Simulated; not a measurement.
**ClFH$_{4}$Si: density, localisation and related maps**

Input file:

```
crystal:
  periodic: [false, false, false]
  atoms:
    - { symbol: F, position_ang: [-0.0263, 0.366, -2.7631] }
    - { symbol: H, position_ang: [0.0035, -0.5527, -2.6011] }
    - { symbol: Si, position_ang: [-0.0029, -0.0026, 0.9557] }
    - { symbol: Cl, position_ang: [0.1103, 0.7673, 2.8078] }
    - { symbol: H, position_ang: [0.1092, 1.0806, -0.0132] }
    - { symbol: H, position_ang: [-1.282, -0.6964, 0.8228] }
    - { symbol: H, position_ang: [1.0883, -0.9622, 0.791] }
basis:
  gaussian: { orbitals: "6-31G" }
hamiltonian:
  xc: pbe
relax:
  f_tol: 0.02
  max_steps: 40
output:
  orbitals: {}
```

Command:

```sh
dft run input.yaml --threads 1 --pin off --max-ram 2048MiB --backend cpu --events-out ev --progress --plain --runs-dir out
```

The fields are those of the relaxed geometry.

At this geometry the atoms fall into two loosely joined parts.

These are results of RKS PBE/6-31G, not measurements.

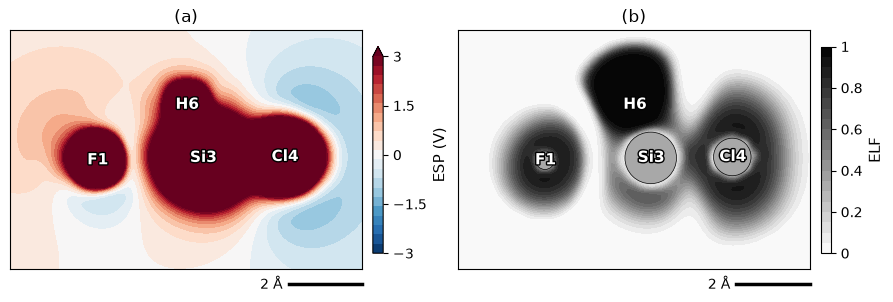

Figure 1. (a) molecular electrostatic potential; (b) electron localisation function on the plane of atoms Cl4, Si3 and H6. Grey discs cover the atomic cores in the ELF map.

Read the bonding off the picture.

- The plane passes through F, Si, Cl and H nuclei.
- Si–Cl (2.21 Å): the ELF peaks at about 0.85 between the atoms; a shared but strongly polarised pair.
- Si–H (1.51 Å): the ELF climbs to about 1 towards the hydrogen, as it does in any bond to H.
- The ELF also peaks beside Cl4 and F1, away from the bonds: lone-pair regions.
- In this plane, outside the dense part of the molecule, the potential is most negative (−1.2 V) near Cl4.

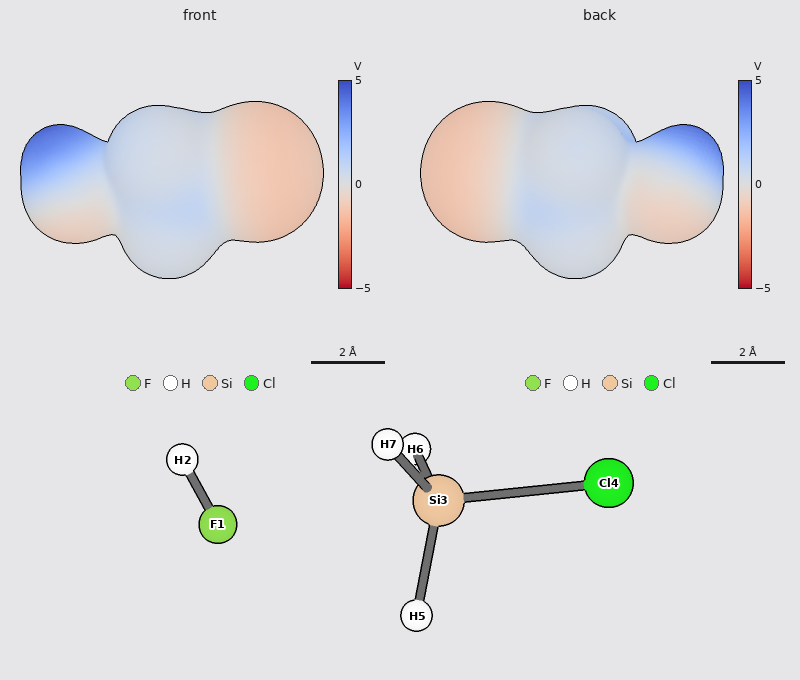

Figure 2. The electrostatic potential painted on the density surface at 0.002 e/bohr³, seen from the front and from behind; red is negative and blue positive. The bare structure is drawn below in the same view.

Where is the surface potential most negative and most positive?

The most negative region (about −1.1 V) lies over Cl4, the most positive (about +4.1 V) over H2.

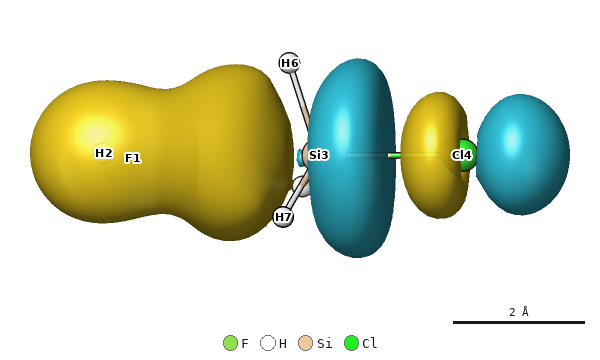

Figure 3. The LUMO at ±0.1 Å⁻³ᐟ² (yellow and cyan are the two phases), seen from one side.

What is the character of this orbital?

It lies mainly on Si3 (about 40 %), Cl4 (about 25 %), H2 (about 15 %) and F1 (about 10 %). Its energy is −1.34 eV.

Cost: the PBE/6-31G relaxation behind this (7 atoms in its input) needed 15 s of wall time on one thread (processor not recorded). The program was a development build.
